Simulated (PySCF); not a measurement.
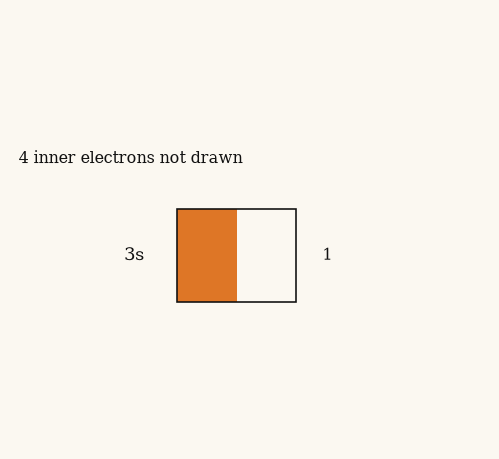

**Figure 1.** The outer shells of the nominal configuration: a box for each of the 2l + 1 orbitals, shaded by the share of the shell that is filled, with the electron count at the right.

**Atomic calculation, with input and output: B**

B, configuration 1s2 2s2 3s1, multiplicity 2. Computed at this level: unrestricted BP86, aug-cc-pCVTZ-DK plus 1 even-tempered diffuse shell per l, spin-free X2C-1e, Gaussian nucleus (PySCF).

## Input file
```python
from pyscf import gto, scf, dft, mp, cc
import basis_set_exchange as bse
mol = gto.M(atom="B 0 0 0", charge=0, spin=1, symmetry="D2h",
            basis=gto.basis.parse(bse.get_basis("aug-cc-pCVTZ-DK", elements=["B"], fmt="nwchem", augment_diffuse=1)),
            nucmod="G")
mf = dft.UKS(mol, xc="B88,P86").sfx2c1e()
mf.irrep_nelec = {'Ag': (3, 2)}
mf.kernel()
```

The script is an equivalent of what the driver set up; the driver started from orbitals of its own, so the log can be shorter than this script's would be, and it computed the properties (radii, ⟨L²⟩, response) afterwards. It held the occupations shell by shell, which the script's counts by irreducible representation don't always enforce.

Hardware: 1 CPU thread, shared host.

## Output (extracts)
```
damping factor = 0
level_shift factor = 0
DIIS = <class 'pyscf.scf.diis.CDIIS'>
diis_start_cycle = 1
diis_space = 10
diis_damp = 0
SCF conv_tol = 1e-09
SCF conv_tol_grad = None
number electrons alpha = 3  beta = 2
XC functionals = B88,P86
    A. D. Becke.,  Phys. Rev. A 38, 3098 (1988)
    J. P. Perdew.,  Phys. Rev. B 33, 8822 (1986)
cycle= 1 E= -24.4640452899179  delta_E= -0.00265  |g|= 0.00533  |ddm|= 0.447
cycle= 2 E= -24.464064522547  delta_E= -1.92e-05  |g|= 0.000415  |ddm|= 0.0766
cycle= 3 E= -24.4640650412257  delta_E= -5.19e-07  |g|= 0.000114  |ddm|= 0.0121
cycle= 4 E= -24.4640650581554  delta_E= -1.69e-08  |g|= 1.59e-05  |ddm|= 0.00202
cycle= 5 E= -24.4640650591416  delta_E= -9.86e-10  |g|= 9.16e-07  |ddm|= 0.000698
converged SCF energy = -24.4640650591416  <S^2> = 0.75000856  2S+1 = 2.0000086
```

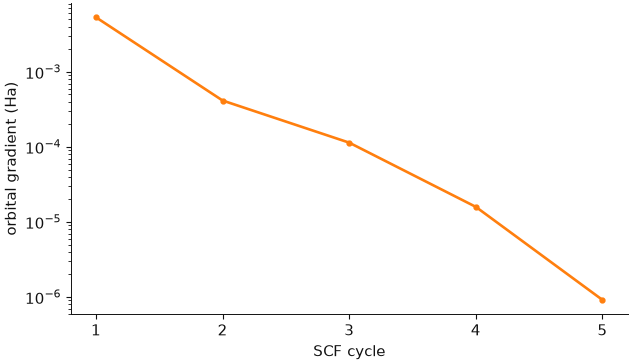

**Figure 2.** Convergence: orbital gradient against the SCF cycle. The residual falls at every step. It goes from 0.0053 to 9.2×10⁻⁷ in 5 steps.

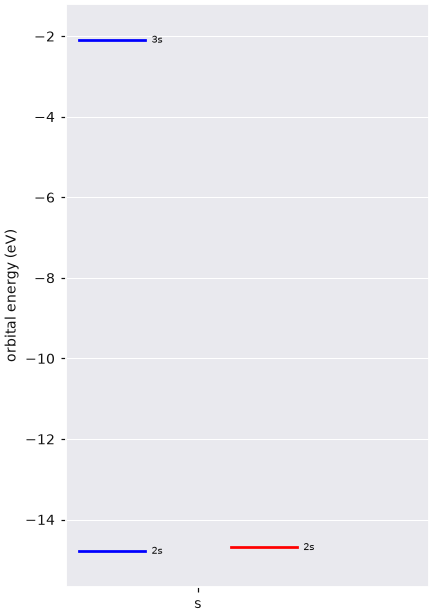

**Figure 3.** Orbital energies of the mean field, from the top down to −14.8 eV, by angular momentum, α spin at the left of each column and β at the right; ×n counts the orbitals under one label. Empty levels that the record names by l alone aren't drawn. The highest filled orbital is 3s α at −2.10 eV, the lowest empty one p α at −8.63 eV.

## Key numbers

```tsv
quantity	value
outcome	converged
total energy	−24.464065 hartree
⟨S²⟩	0.750
SCF iterations	5
CPU time	2.2 s (integrals apart)
```

## Remarks

The driver held the occupations shell by shell, and empty p levels lie below the filled 3s. This is not the ground configuration of the species. To bear in mind: unstable response matrix: no polarizability.
